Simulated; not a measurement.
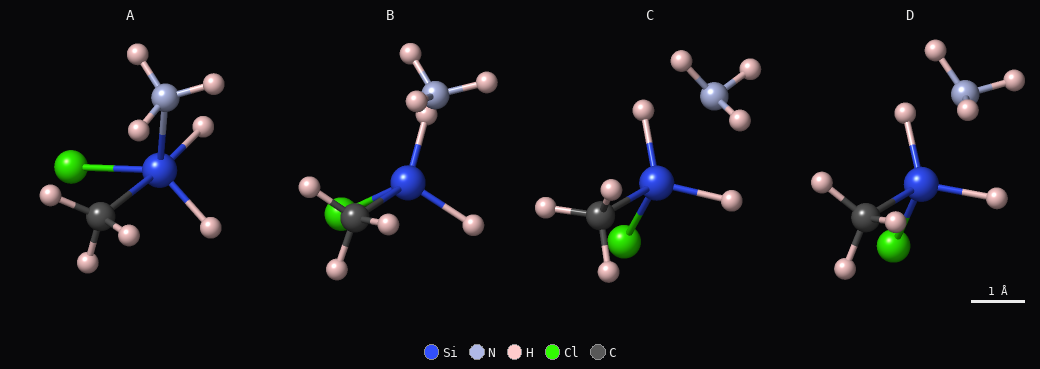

4 geometries from one relaxation of CH$_{8}$ClNSi (started from a transition state, displaced along its imaginary mode), in shuffled order. Style: ball-and-stick. Shown from a free direction.

These are results of RKS PBE0-D4/def2-TZVP, not measurements. Set-up: force threshold 0.005 eV/Å; at most 200 steps.

Put them in the order of the run, from the start to the converged end.

A, B, D, C. They are steps 0, 7, 18, 56, at +49.4 kcal/mol, +10.3 kcal/mol, +0.48 kcal/mol relative to the last. The energy falls by 49.4 kcal/mol in 48 accepted moves (56 points after the start). The largest force component goes from 4.8 to 0.004 eV/Å. The line search rejected the trial steps at points 17, 23, 24, 27, 37, 40, 46, 47 of the run, counted from 0. The forces were under the threshold at step 52 (counted from 0), but the run went on from there. An H atom moves most after the best rigid fit: 1.72 Å. By element the largest moves are H 1.72 Å, Cl 1.68 Å, N 0.70 Å, Si 0.52 Å, C 0.51 Å. Among the contacts that change: H–Si 1.998 → 3.318 Å, N–Si 1.927 → 2.752 Å, C–Si 2.126 → 1.864 Å, H–N 0.938 → 1.013 Å. Bonds break: N–Si (1.93 → 2.75 Å). Bond angles that change, for instance: H–Si–C 171.4° → 115.6°, H–Si–C 87.0° → 115.6°, H–Si–Cl 129.3° → 102.9°. Cost: 2.5 min on 4 threads of Arm Neoverse V2 (shared host).
